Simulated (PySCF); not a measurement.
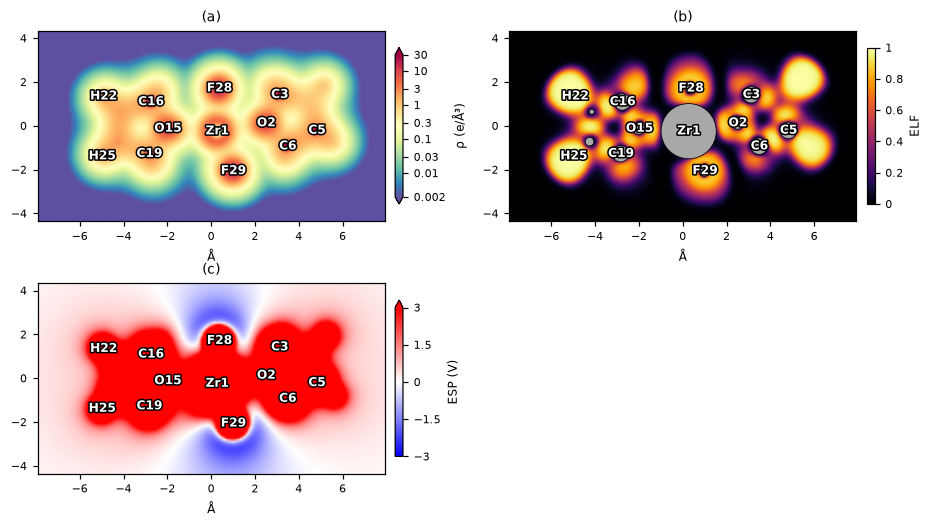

C8H16F4O2Zr (SMILES [F][Zr]([F])([F])([F])(<-[O]1CCCC1)<-[O]1CCCC1). (a) electron density; (b) electron localisation function; (c) electrostatic potential on the plane of atoms Zr1, O2 and C6. Grey discs cover the atomic cores in the ELF map.

Geometry: PBE0-D3(BJ)/def2-SVP; core potentials replace the inner electrons of Zr.

All numbers below come from CAM-B3LYP/def2-SVPD, SCF density, gas phase, scalar-relativistic core potentials on the heavy atoms in PySCF 2.14.0.

Input

```
{"job": {"kind": "uv", "xc": "CAM-B3LYP", "basis": "def2-SVPD", "ip": false, "nstates": 10}, "charge": 0, "multiplicity": 1}
Zr    -0.325698    -0.061683    -0.006251
O      0.019361    -0.975985     2.030874
C      1.315889    -1.232738     2.613414
C      1.052184    -1.334567     4.101243
C     -0.349437    -1.931484     4.146008
C     -1.039513    -1.249003     2.979616
H      1.987727    -0.420250     2.315921
H      1.699374    -2.173590     2.188245
H      1.806804    -1.951415     4.609210
H      1.064886    -0.334858     4.563902
H     -0.311141    -3.021776     3.994094
H     -0.870724    -1.742068     5.094710
H     -1.797673    -1.860363     2.476407
H     -1.498287    -0.289998     3.260238
O     -0.180062     0.829862    -2.095562
C      1.036625     1.032155    -2.824404
C      0.559921     1.257896    -4.243535
C     -0.717317     2.066803    -4.021306
C     -1.293935     1.449578    -2.750745
H      1.667401     0.146323    -2.677366
H      1.555898     1.915900    -2.415309
H      1.304935     1.779590    -4.860791
H      0.332110     0.293273    -4.724293
H     -0.475944     3.128607    -3.857697
H     -1.420803     2.008247    -4.862962
H     -1.749218     2.183787    -2.068867
H     -2.031943     0.660400    -2.968126
F      1.618492    -0.295322     0.002977
F     -2.132598    -0.117809     0.731051
F     -0.275092     1.855381     0.364609
F     -0.713655    -1.625633    -1.101845
```

Launched as:

```sh
OMP_NUM_THREADS=2 python probes_run.py task.json out
```

> What does the map show?

- The section cuts through Zr, O, C, H and F sites.
- C–O (1.43 Å): ρ is about 1.9 e/Å³ halfway, with its minimum of 1.6 e/Å³ about 0.5 Å from C; the ELF peaks at about 0.90 between the atoms (a polar covalent bond).
- C–C (1.52 Å): ρ is about 1.7 e/Å³ halfway; the ELF peaks at about 0.95 between the atoms (a shared electron pair).
- Zr–F (1.96 Å): the density is about 0.81 e/Å³ at the midpoint; the ELF peaks at about 0.85 in the valence shell of F, 0.5 Å from its nucleus, and drops to about 0.15 between the two atoms.
- Zr–O (2.26 Å): ρ at the midpoint is about 0.4 e/Å³; the ELF peaks at about 0.90 in the valence shell of O, 0.6 Å from its nucleus, and drops to about 0.10 between the two atoms.
- Outside the dense part of the molecule the potential is most negative (−2.2 V) near F29.

The TDDFT CAM-B3LYP/def2-SVPD run behind this (31 atoms in its input) took 4.3 min on 2 threads of Intel Xeon 6975P-C, with a peak memory of 4.6 GiB. The host was shared, so the time is rough.
